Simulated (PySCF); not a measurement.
# C8H4FN: NMR shifts and electronic excitations in gas and solvents

Aim: compute the NMR shifts and electronic excitations of C8H4FN (`N#Cc1c(F)ccc2c1C2`), and see what a dielectric continuum does where one was used.

The runs use PySCF 2.14.0, with density-fitted response routines of our own; the level of theory stands in each step. All values are computed, except where a source is named. Atoms count from 0, in the outputs and in this text.

### 1 Starting geometry

14 atoms, charge 0, multiplicity 1; geometry from: GFN2-xTB.

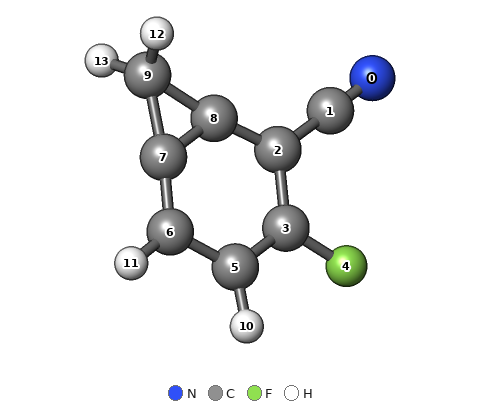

The starting geometry (nitrogen blue, carbon grey, fluorine green, hydrogen white), atoms numbered.

### 2 Geometry optimisation at PBE0-D3(BJ)/def2-SVP

Job settings and geometry (Å):

```
{"job": {"xc": "PBE0", "basis": "def2-SVP", "d3": "d3bj", "grid": 1, "kind": "geom"}, "charge": 0, "multiplicity": 1}
N     -1.595286     3.347749    -0.237173
C     -1.189820     2.278694    -0.168548
C     -0.665097     0.969861    -0.082787
C     -1.483814    -0.195905    -0.091444
F     -2.814787    -0.029349    -0.185355
C     -0.992633    -1.482358    -0.009371
C      0.388045    -1.753587     0.091544
C      1.152075    -0.632577     0.098717
C      0.658604     0.651636     0.017026
C      2.131609     0.488703     0.120056
H     -1.701764    -2.295092    -0.024295
H      0.754166    -2.766034     0.154250
H      2.738485     0.674418    -0.758586
H      2.619539     0.743369     1.053802
```

Standard output:

```text
step   0  E = -460.88923227  max force = 0.033626
step   1  E = -460.89215257  max force = 0.003815
step   2  E = -460.89227474  max force = 0.001461
step   3  E = -460.89228248  max force = 0.001615
step   4  E = -460.89229990  max force = 0.000289
step   5  E = -460.89230306  max force = 0.000122
optimisation converged
```

Wall time 68 s (1 thread, shared host).

Along the way:

```tsv
step	energy from step 0 (eV)	largest force component (eV/Å)
0	0.0000	1.7291
1	-0.0795	0.1962
2	-0.0828	0.0751
3	-0.0830	0.0830
4	-0.0835	0.0149
5	-0.0836	0.0063
```

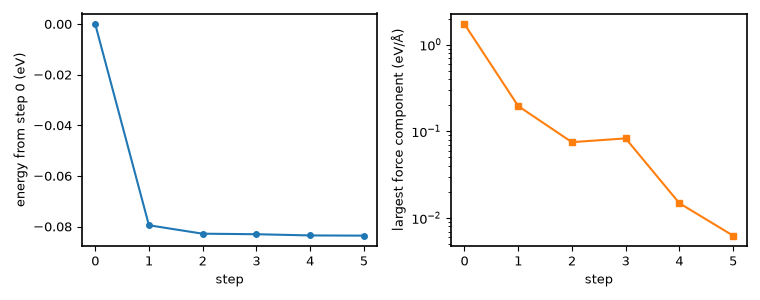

Energy and largest force along the relaxation.

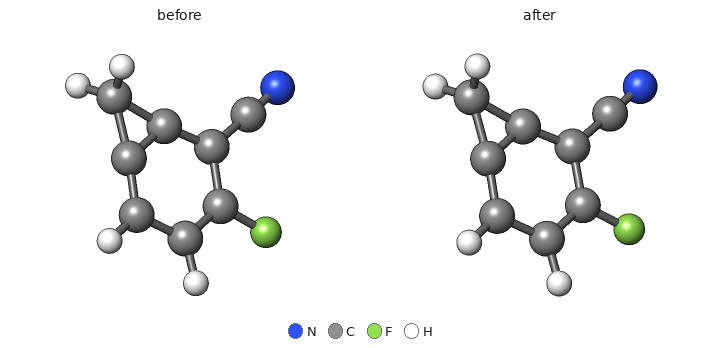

Before and after, at one scale.

Distances of close pairs at the start and the end, largest changes first:

```tsv
bond	before (Å)	after (Å)	change (Å)
C7–C8	1.378	1.349	-0.030
C6–C7	1.357	1.379	+0.022
C3–F4	1.345	1.325	-0.020
C2–C8	1.365	1.382	+0.017
C9–H12	1.084	1.100	+0.016
C9–H13	1.084	1.100	+0.016
C1–C2	1.413	1.428	+0.015
C3–C5	1.379	1.394	+0.015
```

The end geometry stands in the next job.

```tsv
at the end point	value
point group (found at 0.08 Å tolerance)	Cs
rotational constants (GHz, main isotopes)	2.063, 1.356, 0.823
dipole moment (D)	5.11
```

### 3 Nuclear shieldings: PBE0/pcSseg-1 in acetone

Job settings and geometry (Å):

```
{"job": {"kind": "nmr", "xc": "PBE0", "basis": "pcSseg-1", "solvent": "acetone", "pop": true}, "charge": 0, "multiplicity": 1}
N     -1.411998     3.392205    -0.270998
C     -0.995086     2.314077    -0.189254
C     -0.462938     0.993449    -0.081145
C     -1.299193    -0.151662    -0.119688
F     -2.602405     0.033355    -0.269286
C     -0.820344    -1.456434    -0.008981
C      0.551782    -1.726697     0.149788
C      1.340315    -0.595815     0.180107
C      0.870587     0.663774     0.073371
C      2.344181     0.507893     0.233568
H     -1.555594    -2.262554    -0.049941
H      0.915830    -2.752874     0.238315
H      2.997483     0.690721    -0.632173
H      2.810811     0.776256     1.192639
```

With the program's defaults for keys left out, this is: GIAO PBE0/pcSseg-1 NMR shielding, non-relativistic, IEF-PCM acetone.

Standard output:

```text
coarse grid: 13320 points
cycle   1  E = -461.0355002604  dE =  2.044e+00  |g| = 5.793e-01  |ddm| = 4.204e+00
cycle   2  E = -460.8753028755  dE =  1.602e-01  |g| = 1.049e+00  |ddm| = 1.432e+00
cycle   3  E = -461.1014090523  dE = -2.261e-01  |g| = 1.545e-01  |ddm| = 9.846e-01
cycle   4  E = -461.1057924474  dE = -4.383e-03  |g| = 6.319e-02  |ddm| = 1.630e-01
cycle   5  E = -461.1065371801  dE = -7.447e-04  |g| = 1.619e-02  |ddm| = 5.746e-02
cycle   6  E = -461.1065991283  dE = -6.195e-05  |g| = 4.339e-03  |ddm| = 2.141e-02
cycle   7  E = -461.1066033913  dE = -4.263e-06  |g| = 1.134e-03  |ddm| = 4.570e-03
final grid: 133752 points
cycle   8  E = -461.1715335207  dE = -3.510e-05  |g| = 5.422e-03  |ddm| = 5.310e-02
cycle   9  E = -461.1715323741  dE =  1.147e-06  |g| = 6.402e-03  |ddm| = 1.181e-02
cycle  10  E = -461.1715406724  dE = -8.298e-06  |g| = 1.216e-03  |ddm| = 6.350e-03
cycle  11  E = -461.1715409287  dE = -2.564e-07  |g| = 3.539e-04  |ddm| = 1.240e-03
cycle  12  E = -461.1715409504  dE = -2.163e-08  |g| = 1.742e-04  |ddm| = 4.078e-04
cycle  13  E = -461.1715409562  dE = -5.839e-09  |g| = 3.232e-05  |ddm| = 1.588e-04
cycle  14  E = -461.1715409564  dE = -2.269e-10  |g| = 1.147e-05  |ddm| = 4.069e-05
converged SCF energy = -461.1715409564

GIAO shielding tensors (ppm)
atom      isotropic    diamagn.    paramagn.     s11        s22        s33       span
  0 N      -43.601     341.671    -385.272   -209.011   -160.690    238.897    447.907
  1 C       62.151     256.739    -194.588    -57.055    -47.414    290.921    347.976
  2 C       92.220     257.528    -165.308     44.001     74.024    158.634    114.633
  3 C       12.508     245.598    -233.090    -70.520     21.583     86.463    156.983
  4 F      286.106     473.507    -187.401    192.874    277.970    387.474    194.600
  5 C       61.485     257.269    -195.785    -15.697     35.591    164.560    180.256
  6 C       55.458     251.518    -196.060    -16.633      9.780    173.226    189.859
  7 C       56.967     271.753    -214.785    -86.607     36.598    220.912    307.519
  8 C       42.657     259.219    -216.563   -107.569     17.508    218.032    325.601
  9 C      158.142     259.752    -101.610    127.803    152.945    193.678     65.874
 10 H       23.861      28.965      -5.104     20.061     24.832     26.692      6.631
 11 H       23.459      28.806      -5.347     19.481     24.649     26.247      6.765
 12 H       27.469      29.585      -2.116     23.325     23.952     35.130     11.804
 13 H       27.463      29.551      -2.089     23.317     23.962     35.109     11.793
```

Wall time 26 s (1 thread, shared host).

The references, computed at this level on geometries of the same kind, shield at (ppm): 1H TMS 31.24, 13C TMS 185.4, 19F CFCl3 180.4, 15N NH3 268.4. Their shielding less the atom's gives the shift. The references are single molecules in the same continuum, so shifts against H2O, NH3, PH3, H3PO4 or CFCl3 are not on the usual liquid scales and can be off by tens of ppm. Atoms listed in one row are averaged.

```tsv
atoms	σ (ppm)	δ (ppm)
C3	12.5	172.9
C8	42.7	142.8
C6	55.5	130.0
C7	57.0	128.5
C5	61.5	123.9
C1	62.2	123.3
C2	92.2	93.2
C9	158.1	27.3
H11	23.46	7.78
H10	23.86	7.38
H12, H13	27.47	3.78
N0	-43.6	312.0
F4	286.1	-105.7
```

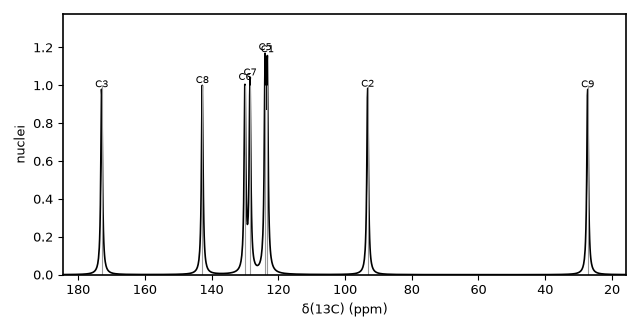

13C lines at the computed shifts, without couplings. Lines are broadened to a width of 0.58 ppm (Lorentzian).

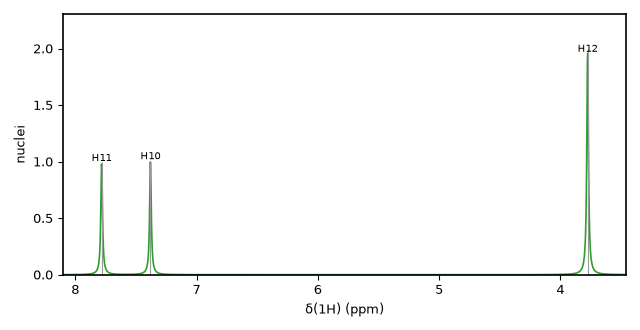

1H lines at the computed shifts, without couplings. Lines are broadened to a width of 0.02 ppm (Lorentzian).

Charges from the same density, by scheme (e):

```tsv
atoms	Mulliken	IAO	Hirshfeld	ESP fit
N0	-0.31	-0.29	-0.26	-0.55
C1	0.20	0.17	0.08	0.54
C2	-0.36	-0.10	-0.01	-0.37
C3	0.42	0.31	0.10	0.37
F4	-0.26	-0.25	-0.07	-0.18
C5	-0.19	-0.19	-0.06	-0.31
C6	-0.03	-0.12	-0.01	-0.18
C7	-0.11	-0.02	-0.02	0.08
C8	0.04	0.01	0.00	0.20
C9	-0.06	-0.24	-0.04	-0.42
```

Mulliken charges:

N0 -0.31; C1 0.20; C2 -0.36; C3 0.42; F4 -0.26; C5 -0.19; C6 -0.03; C7 -0.11; C8 0.04; C9 -0.06; H10 0.15; H11 0.13; H12 0.18; H13 0.18

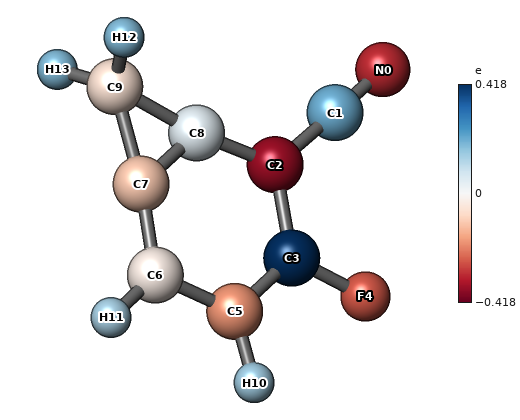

Mulliken charges, as colours on the atoms.

Mayer bond orders: N0–C1 3.03, C1–C2 1.05, C2–C3 1.26, C3–F4 0.96, C3–C5 1.51, C5–C6 1.38, C6–C7 1.43, C7–C8 1.21, C8–C9 1.01, C8–C2 1.34, C9–C7 0.99.

Ring of atoms C2, C3, C5, C6, C7, C8: NICS(0) -9.4, NICS(1) -11.2, NICS(1)zz -24.4 ppm (means of both faces).

Ring of atoms C7, C8, C9: NICS(0) -22.4, NICS(1) -7.1, NICS(1)zz -13.3 ppm (means of both faces).

In rings of three or four atoms NICS is ruled by the nearby σ bonds, so it says little on aromaticity.

### 4 Shielding tensors: PBE0/pcSseg-1 in benzene

The job, as its differences from that of step 3:

```diff
@@ -1,2 +1,2 @@
-{"job": {"kind": "nmr", "xc": "PBE0", "basis": "pcSseg-1", "solvent": "acetone", "pop": true}, "charge": 0, "multiplicity": 1}
+{"job": {"kind": "nmr", "xc": "PBE0", "basis": "pcSseg-1", "solvent": "benzene", "pop": false}, "charge": 0, "multiplicity": 1}
 N     -1.411998     3.392205    -0.270998
```

With the program's defaults for keys left out, this is: GIAO PBE0/pcSseg-1 NMR shielding, non-relativistic, IEF-PCM benzene.

Standard output:

```text
coarse grid: 13320 points
cycle   1  E = -461.0266734438  dE =  2.053e+00  |g| = 5.918e-01  |ddm| = 4.205e+00
cycle   2  E = -460.8322612081  dE =  1.944e-01  |g| = 1.127e+00  |ddm| = 1.542e+00
cycle   3  E = -461.0950235017  dE = -2.628e-01  |g| = 1.744e-01  |ddm| = 1.103e+00
cycle   4  E = -461.1007430537  dE = -5.720e-03  |g| = 6.630e-02  |ddm| = 1.871e-01
cycle   5  E = -461.1015471028  dE = -8.040e-04  |g| = 1.891e-02  |ddm| = 6.474e-02
cycle   6  E = -461.1016338623  dE = -8.676e-05  |g| = 5.318e-03  |ddm| = 2.633e-02
cycle   7  E = -461.1016403988  dE = -6.536e-06  |g| = 1.384e-03  |ddm| = 6.132e-03
final grid: 133752 points
cycle   8  E = -461.1665977721  dE = -3.487e-05  |g| = 5.345e-03  |ddm| = 5.340e-02
cycle   9  E = -461.1665961016  dE =  1.670e-06  |g| = 6.422e-03  |ddm| = 1.189e-02
cycle  10  E = -461.1666047614  dE = -8.660e-06  |g| = 1.276e-03  |ddm| = 6.516e-03
cycle  11  E = -461.1666050679  dE = -3.064e-07  |g| = 3.761e-04  |ddm| = 1.348e-03
cycle  12  E = -461.1666050927  dE = -2.488e-08  |g| = 1.892e-04  |ddm| = 4.576e-04
cycle  13  E = -461.1666050996  dE = -6.810e-09  |g| = 4.232e-05  |ddm| = 1.755e-04
cycle  14  E = -461.1666051000  dE = -4.009e-10  |g| = 1.566e-05  |ddm| = 5.627e-05
converged SCF energy = -461.1666051000

GIAO shielding tensors (ppm)
atom      isotropic    diamagn.    paramagn.     s11        s22        s33       span
  0 N      -55.422     340.588    -396.011   -222.753   -179.961    236.447    459.201
  1 C       64.430     256.537    -192.106    -53.692    -45.306    292.289    345.982
  2 C       90.347     257.348    -167.001     40.948     70.884    159.208    118.260
  3 C       12.372     245.456    -233.084    -70.178     20.193     87.101    157.279
  4 F      282.843     473.301    -190.458    187.976    274.104    386.450    198.474
  5 C       61.983     257.480    -195.497    -15.735     37.761    163.922    179.657
  6 C       57.236     251.968    -194.733    -15.040     14.277    172.469    187.508
  7 C       58.060     271.635    -213.575    -85.967     39.026    221.120    307.087
  8 C       44.080     259.263    -215.183   -105.587     19.899    217.928    323.515
  9 C      158.559     259.774    -101.215    128.718    152.892    194.067     65.349
 10 H       24.046      29.184      -5.139     20.306     24.987     26.844      6.538
 11 H       23.675      29.003      -5.328     19.728     24.844     26.454      6.726
 12 H       27.600      29.793      -2.193     23.492     24.046     35.260     11.768
 13 H       27.593      29.760      -2.166     23.484     24.057     35.239     11.755
```

Run time: 24 s. Hardware: 1 thread, shared host.

This run: δ C3 172.5, C8 140.8, C6 127.6, C7 126.8, H11 7.58, H10 7.21 ppm.

(Continued in part 2 of 2.)
